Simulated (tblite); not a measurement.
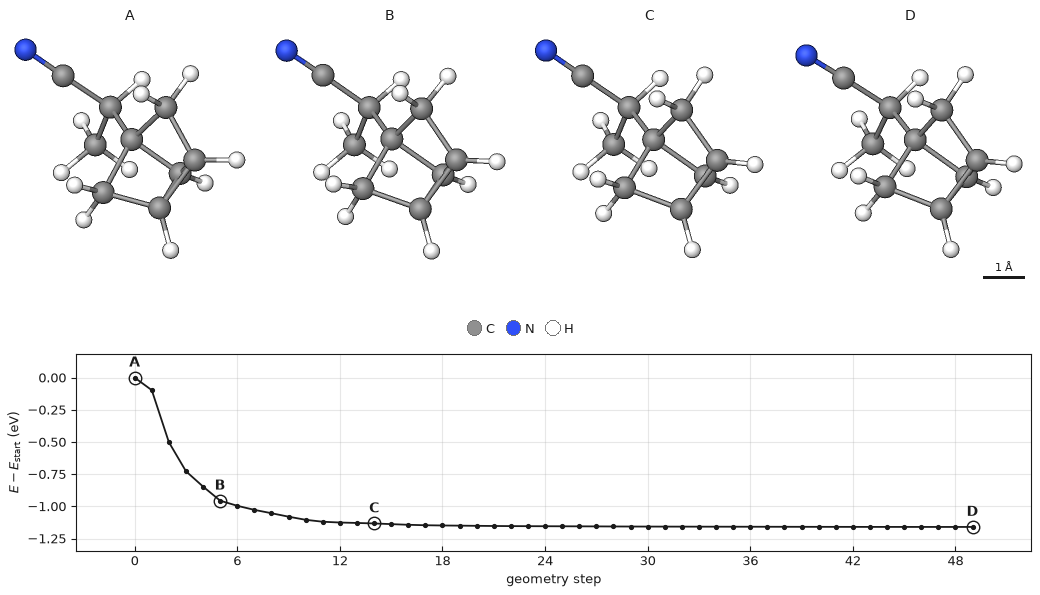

Frames of a relaxation of C9H11N, marked on the history of the run. The picture is a ball-and-stick view, seen from a free direction.

The calculation used tblite, GFN2-xTB geometry optimisation, gas phase. 

### What happens along the run?

The largest moves after the best rigid fit, 0.25 Å, are those of H atoms. Largest moves by element: H 0.25 Å, C 0.20 Å, N 0.17 Å. Some distances before and after: C–C 1.457 → 1.561 Å, C–C 1.619 → 1.540 Å, C–C 1.484 → 1.516 Å, C–N 1.175 → 1.143 Å. Bond angles that change, for instance: C–C–H 118.9° → 128.5°, C–C–C 110.9° → 102.3°, C–C–H 119.3° → 126.7°. After 49 geometry steps the energy has fallen by 1.160 eV. From step 0 to 5: an H atom moves most (0.12 Å), energy −0.956 eV. From step 5 to 14: an H atom moves most (0.17 Å), energy −0.177 eV. From step 14 to 49: the N atom moves most (0.16 Å), energy −0.027 eV.

```json
{"step": "0", "E − E(0), eV": "0.0000"}
{"step": "1", "E − E(0), eV": "-0.0974"}
{"step": "2", "E − E(0), eV": "-0.5016"}
{"step": "3", "E − E(0), eV": "-0.7274"}
{"step": "4", "E − E(0), eV": "-0.8464"}
{"step": "5", "E − E(0), eV": "-0.9558"}
{"step": "6", "E − E(0), eV": "-0.9956"}
{"step": "7", "E − E(0), eV": "-1.0272"}
{"step": "8", "E − E(0), eV": "-1.0533"}
{"step": "9", "E − E(0), eV": "-1.0802"}
{"step": "10", "E − E(0), eV": "-1.1045"}
{"step": "12", "E − E(0), eV": "-1.1255"}
{"step": "14", "E − E(0), eV": "-1.1328"}
{"step": "16", "E − E(0), eV": "-1.1432"}
{"step": "18", "E − E(0), eV": "-1.1485"}
{"step": "20", "E − E(0), eV": "-1.1512"}
{"step": "22", "E − E(0), eV": "-1.1534"}
{"step": "24", "E − E(0), eV": "-1.1544"}
{"step": "26", "E − E(0), eV": "-1.1552"}
{"step": "28", "E − E(0), eV": "-1.1562"}
{"step": "31", "E − E(0), eV": "-1.1573"}
{"step": "33", "E − E(0), eV": "-1.1577"}
{"step": "35", "E − E(0), eV": "-1.1581"}
{"step": "37", "E − E(0), eV": "-1.1585"}
{"step": "39", "E − E(0), eV": "-1.1589"}
{"step": "41", "E − E(0), eV": "-1.1593"}
{"step": "43", "E − E(0), eV": "-1.1596"}
{"step": "45", "E − E(0), eV": "-1.1598"}
{"step": "47", "E − E(0), eV": "-1.1599"}
{"step": "49", "E − E(0), eV": "-1.1599"}
```

The GFN2-xTB geometry optimisation behind this (21 atoms in its input) took 0.94 s of wall time on one thread of AMD EPYC, with a peak memory of 0.18 GiB. The host was shared, so the time is rough.
